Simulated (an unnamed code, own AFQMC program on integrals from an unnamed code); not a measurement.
# AlN (triplet): quantum Monte Carlo beside coupled cluster at distance Al1–N2 = 1.789 Å, 6-31G, part 2 of 2

unnamed code, Gaussian basis, and an in-house AFQMC program on its integrals; all values are calculated; 6-31G, frozen cores.

### 14 Phaseless AFQMC, CISD trial on UHF

It reads the integrals that the CCSD(T) run on this determinant wrote.

The run is started by

```bash
> afqmc ham --method phaseless --trial cisd --walkers 4000 --populations 20 --least-time 60 --time-step 0.005 --steps-per-block 50 --equilibration-blocks 28 --max-blocks 4000 --target-error 0.00017 --factor-cut 1e-05 --start spin_pure --seed 3717 --release-times 0.24,0.51,0.99,1.62,2.4 --release-step 0.03 --release-every 3 --taylor-order 6
```

Standard output:

```text
orbitals 16  electrons 5 3  factors 87 of 270
reference energy -296.22808750 Eh
CCSD correlation -0.11717726 Eh in 15 cycles, weight of the determinant in the CISD state 0.8226
energy of the start -296.344391 Eh
 block  time / (1/Eh)  mean weight  energy / Eh
     1     0.250  1.0001  -296.343981
     2     0.500  1.0000  -296.344664
     3     0.750  1.0000  -296.345551
     4     1.000  1.0001  -296.346342
     5     1.250  1.0000  -296.346865
     6     1.500  1.0000  -296.347582
     7     1.750  1.0000  -296.347749
     8     2.000  1.0000  -296.347847
     9     2.250  0.9999  -296.348751
    10     2.500  0.9999  -296.349175
    11     2.750  0.9999  -296.349264
    12     3.000  1.0000  -296.348507
    13     3.250  1.0000  -296.348673
    14     3.500  1.0003  -296.348766
    15     3.750  1.0002  -296.348925
    16     4.000  1.0000  -296.349143
    17     4.250  1.0001  -296.349111
    18     4.500  0.9998  -296.349181
    19     4.750  0.9999  -296.349279
    20     5.000  0.9999  -296.348905
    21     5.250  1.0000  -296.348657
    22     5.500  1.0000  -296.348962
    23     5.750  0.9999  -296.348733
    24     6.000  1.0001  -296.348889
    25     6.250  1.0000  -296.349702
    26     6.500  0.9997  -296.349574
    27     6.750  0.9998  -296.349268
    28     7.000  1.0001  -296.349659
    29     7.250  1.0003  -296.350119
    30     7.500  1.0001  -296.350098
    31     7.750  0.9999  -296.349120
    32     8.000  0.9999  -296.349535
    33     8.250  1.0001  -296.350271
    34     8.500  1.0000  -296.349797
    35     8.750  0.9999  -296.349788
    36     9.000  0.9996  -296.349633
    37     9.250  0.9999  -296.349391
    38     9.500  1.0002  -296.349635
    39     9.750  0.9998  -296.349785
    40    10.000  0.9999  -296.349111
    41    10.250  1.0000  -296.349485
    42    10.500  0.9998  -296.348568
    43    10.750  0.9996  -296.348522
    44    11.000  1.0000  -296.349355
    45    11.250  1.0001  -296.348836
    46    11.500  1.0000  -296.349154
    47    11.750  1.0001  -296.348959
    48    12.000  1.0001  -296.348669
    49    12.250  0.9999  -296.350602
    50    12.500  0.9999  -296.349828
    51    12.750  1.0001  -296.351264
    52    13.000  1.0002  -296.351527
    53    13.250  1.0001  -296.350844
    54    13.500  1.0002  -296.350400
    55    13.750  1.0002  -296.350664
    56    14.000  1.0001  -296.350586
    57    14.250  1.0003  -296.349304
    58    14.500  1.0001  -296.348885
    59    14.750  1.0000  -296.348745
    60    15.000  0.9998  -296.348839
    61    15.250  0.9998  -296.348745
    62    15.500  0.9998  -296.350412
    63    15.750  1.0002  -296.349704
    64    16.000  0.9996  -296.349724
    65    16.250  0.9998  -296.349839
    66    16.500  0.9999  -296.349713
    67    16.750  0.9999  -296.349155
    68    17.000  1.0000  -296.350066
    69    17.250  0.9999  -296.348656
    70    17.500  0.9999  -296.349226
    71    17.750  0.9999  -296.350192
    72    18.000  0.9997  -296.350070
    73    18.250  1.0001  -296.350307
    74    18.500  0.9999  -296.349909
    75    18.750  0.9999  -296.349632
    76    19.000  0.9999  -296.350069
    77    19.250  1.0001  -296.349394
    78    19.500  1.0002  -296.349655
error from the spread of 20 populations
released: time / (1/Eh)  energy / Eh  error  mean overlap
  0.24  -296.349844  0.000128  1.0005
  0.51  -296.350303  0.000210  0.9996
  0.99  -296.350303  0.000078  1.0006
  1.62  -296.350424  0.000120  1.0012
  2.40  -296.351724  0.001105  0.9958
energy -296.349676 +/- 0.000147 Eh
```

Energy -8064.0855 ± 0.0040 eV. Caveats: constraint bias not in the error.

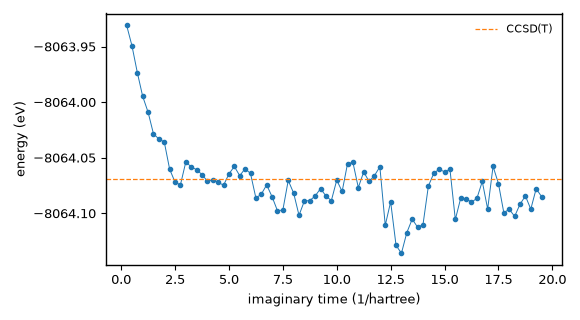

Block energies along the walk.

### 15 Phaseless AFQMC, single-determinant trial on UHF

It reads the integrals that the CCSD(T) run on this determinant wrote.

The run is started by

```bash
> afqmc ham --method phaseless --trial hf --walkers 4000 --populations 20 --least-time 40 --time-step 0.005 --steps-per-block 20 --equilibration-blocks 112 --max-blocks 4000 --target-error 0.0008500000000000001 --factor-cut 1e-05 --start spin_pure --seed 9086 --taylor-order 6
```

Standard output:

```text
orbitals 16  electrons 5 3  factors 87 of 270
reference energy -296.22808750 Eh
CCSD correlation -0.11717726 Eh in 15 cycles, weight of the determinant in the CISD state 0.8226
energy of the start -296.229627 Eh
 block  time / (1/Eh)  mean weight  energy / Eh
     1     0.100  1.0003  -296.248397
     2     0.200  1.0004  -296.262428
     3     0.300  1.0005  -296.274716
     4     0.400  1.0005  -296.282414
     5     0.500  1.0005  -296.289903
     6     0.600  1.0005  -296.295273
     7     0.700  1.0006  -296.300494
     8     0.800  1.0006  -296.304916
     9     0.900  1.0003  -296.308153
    10     1.000  1.0000  -296.311348
    13     1.300  1.0003  -296.317888
    17     1.700  1.0000  -296.325759
    21     2.100  1.0000  -296.327785
    25     2.500  0.9999  -296.333323
    29     2.900  0.9999  -296.334227
    33     3.300  1.0001  -296.337893
    37     3.700  1.0002  -296.339019
    41     4.100  1.0002  -296.340935
    45     4.500  0.9999  -296.341243
    49     4.900  0.9999  -296.341017
    53     5.300  0.9999  -296.343133
    57     5.700  1.0001  -296.342874
    61     6.100  0.9998  -296.341133
    65     6.500  1.0002  -296.339678
    69     6.900  0.9998  -296.339662
    73     7.300  0.9998  -296.338354
    77     7.700  0.9999  -296.342992
    81     8.100  0.9999  -296.344699
    85     8.500  0.9999  -296.346077
    89     8.900  0.9998  -296.345799
    93     9.300  1.0002  -296.348407
    97     9.700  1.0000  -296.348102
   101    10.100  0.9997  -296.347851
   105    10.500  1.0000  -296.343890
   109    10.900  1.0000  -296.349202
   113    11.300  0.9999  -296.350968
   117    11.700  0.9998  -296.344203
   121    12.100  1.0000  -296.344254
   125    12.500  1.0001  -296.343118
   129    12.900  1.0001  -296.343260
   133    13.300  1.0001  -296.342020
   137    13.700  0.9997  -296.342144
   141    14.100  1.0004  -296.348913
   145    14.500  1.0002  -296.351485
   149    14.900  1.0000  -296.343762
   153    15.300  0.9999  -296.339969
   157    15.700  0.9997  -296.344937
   161    16.100  0.9999  -296.340737
   165    16.500  0.9998  -296.344918
   169    16.900  0.9999  -296.345148
   173    17.300  1.0004  -296.346241
   177    17.700  1.0002  -296.344154
   181    18.100  1.0000  -296.341922
   185    18.500  1.0001  -296.343397
   189    18.900  0.9996  -296.343710
error from the spread of 20 populations
energy -296.344180 +/- 0.000568 Eh
```

Energy -8063.9359 ± 0.0155 eV. Caveats: constraint bias not in the error.

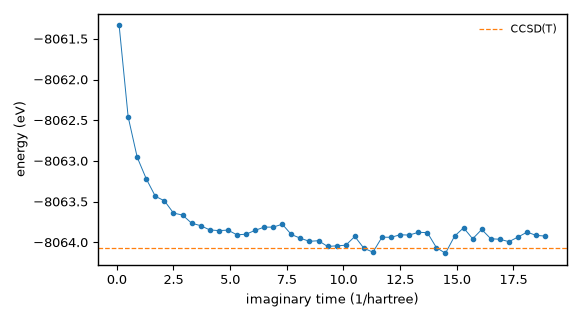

Block energies along the walk.

### 16 Free-projection AFQMC, CISD trial on UHF

It reads the integrals that the CCSD(T) run on this determinant wrote.

The run is started by

```bash
> afqmc ham --method free --trial cisd --walkers 4000 --time-step 0.03 --max-blocks 4000 --target-error 0.00034 --factor-cut 1e-05 --seed 1666 --times 0,0.3,0.6,1.2,1.8,2.4,3.6,4.8,6 --taylor-order 8
```

Standard output:

```text
orbitals 16  electrons 5 3  factors 87 of 270
reference energy -296.22808750 Eh
CCSD correlation -0.11717726 Eh in 15 cycles, weight of the determinant in the CISD state 0.8226
repeat  energy at the last time / Eh  error
    10  -296.351010  0.000216
    20  -296.350867  0.000172
    30  -296.350907  0.000135
time / (1/Eh)  energy / Eh  error  mean overlap
  0.00  -296.345265  0.000044  1.2158
  0.30  -296.347469  0.000054  1.2168
  0.60  -296.348631  0.000054  1.2181
  1.20  -296.349653  0.000056  1.2196
  1.80  -296.350115  0.000062  1.2231
  2.40  -296.350460  0.000057  1.2242
  3.60  -296.350679  0.000100  1.2332
  4.80  -296.353804  0.002924  1.2379
  6.00  -296.350897  0.000131  1.2496
energy -296.350897 +/- 0.000131 Eh
```

Energy -8064.1187 ± 0.0036 eV. The run doesn't count as converged. Caveats: remainder of the start not in the error; phase noise grows fast.

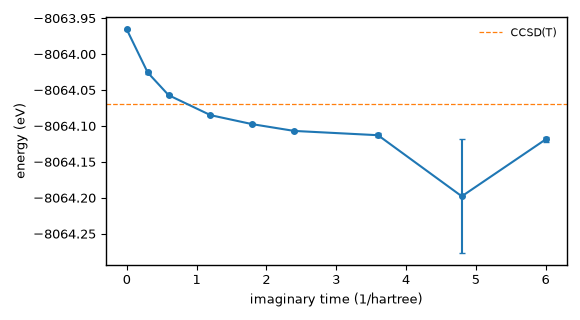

Energy against projection time, with error bars.

### 17 All levels side by side

The full CI on restricted orbitals is not used as the yardstick for these unrestricted rows.

On the UHF determinant, counted from CCSDTQ (a yardstick, not exact):

```csv
level,energy (eV),from CCSDTQ (meV),statistical error (meV)
HF,-8060.7769,+3353.2,
MP2,-8063.1694,+960.7,
CCSD,-8063.9655,+164.7,
CCSD(T),-8064.0687,+61.4,
CCSDT(Q),-8064.1343,-4.1,
CCSDTQ,-8064.1301,0.0,
"Phaseless AFQMC, CISD trial, step 0.005, 4000 walkers",-8064.0855,+44.7,4.0
"Phaseless AFQMC, single-determinant trial, step 0.005, 4000 walkers",-8063.9359,+194.2,15.5
```

The functionals' totals stand on their own zeros and serve differences with other points: PBE -8076.460 eV; r2SCAN -8080.230 eV; PBE0 -8076.892 eV; B3LYP -8082.393 eV; wB97M-V -8080.952 eV; B2PLYP -8076.533 eV.

### 18 Summary of results

The summary covers parts 1 to 2.

| quantity | value |
| --- | --- |
| CCSD(T) on UHF from CCSDTQ | +61.4 meV |
| Phaseless AFQMC, CISD trial on UHF from CCSDTQ | +44.7 ± 4.0 meV |
| Phaseless AFQMC, single-determinant trial on UHF from CCSDTQ | +194.2 ± 15.5 meV |

**Reading.** On UHF the phaseless walk with the CISD trial lies +44.7 meV from CCSDTQ, 11 times its error bar. A single-determinant trial moves the result by +149.5 meV. Error bars are statistical and leave out the constraint, the time step and what remains of the start.
